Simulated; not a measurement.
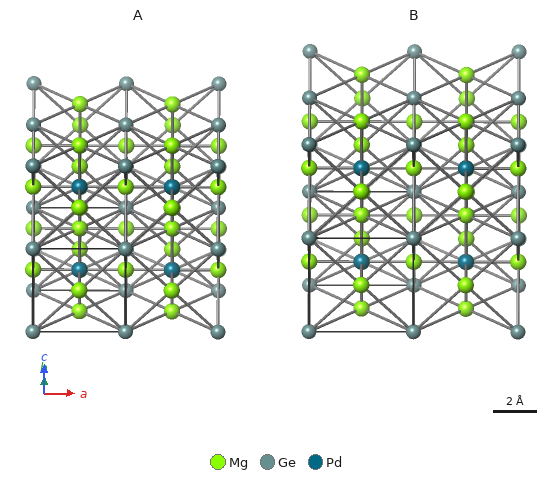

Two geometries of crystalline Mg₃GePd (built on the cubic perovskite type) (coarse preliminary run), drawn at one scale. One is the start of a relaxation, the other its converged end. A ball-and-stick model of the cell of the calculation, repeated 2 × 2 × 2 with one cell outlined, seen from a free direction.

Theory: DFT PBE, scalar-relativistic, plane waves, PAW. (plane-wave cutoff 420 eV; k-point mesh 4 × 4 × 4; occupations gaussian; smearing width 0.1 eV; no spin polarisation; cell and atoms relaxed; force threshold 0.04 eV/Å; at most 70 steps)

Q: Which of the two is the end point?

A: Structure B is the relaxed one. Case: cubic perovskite type (Pm-3m, No. 221). After 5 accepted moves (7 points after the start) the energy has fallen by 590 meV per atom. All forces vanish by symmetry, so only the cell relaxes. Pressure: 34.43 GPa at the start and 0.24 GPa at the end. The SCF was repeated twice at an unchanged geometry on a basis and grid sized afresh for the cell, which shifted the energy by 12.5 meV per atom at most. No atom moves by more than 0.005 Å relative to the cell. The drawn cell changes as follows: a = b = c 4.368 → 4.933 Å (+12.9 %); the volume changes by +44.0 %. Near-neighbour distances that change, for instance: Ge–Mg 3.089 → 3.488 Å, Mg–Pd 2.184 → 2.467 Å. The space group stays Pm-3m (No. 221).

The PBE cell relaxation behind this (5 atoms in its input) took 20 s of wall time on one thread of Arm Neoverse V1, with a peak memory of 0.39 GiB. The command was `dft run input.yaml --threads 1 --pin off --max-ram 2560MiB --backend cpu --events-out ev --progress --plain --runs-dir out`. The host was shared, so the time is rough. The program was a development build.
